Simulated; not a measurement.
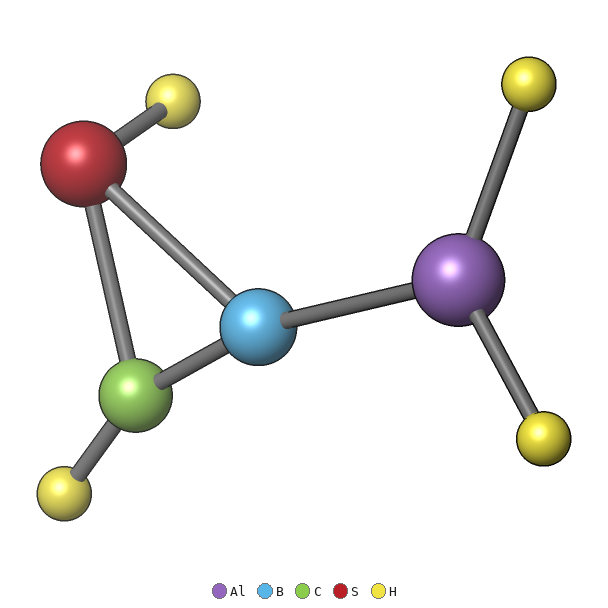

The geometry was computed by an optimisation with PBE0-D4/def2-TZVP. No frequency run is at hand to confirm it as a minimum. Method: RKS PBE0-D4/def2-TZVPP.

Computed properties:

The species is CH₄AlBS.
- HOMO energy (Kohn–Sham orbital): −6.82 eV
- LUMO energy (Kohn–Sham orbital): −2.03 eV
- HOMO–LUMO gap: 4.79 eV
- dispersion correction: −14.0 kJ/mol

Time and hardware: the PBE0-D4/def2-TZVPP run behind this (8 atoms in its input) took 4.1 s of wall time on 2 threads of Arm Neoverse V1. The host was shared, and the program was a development build.
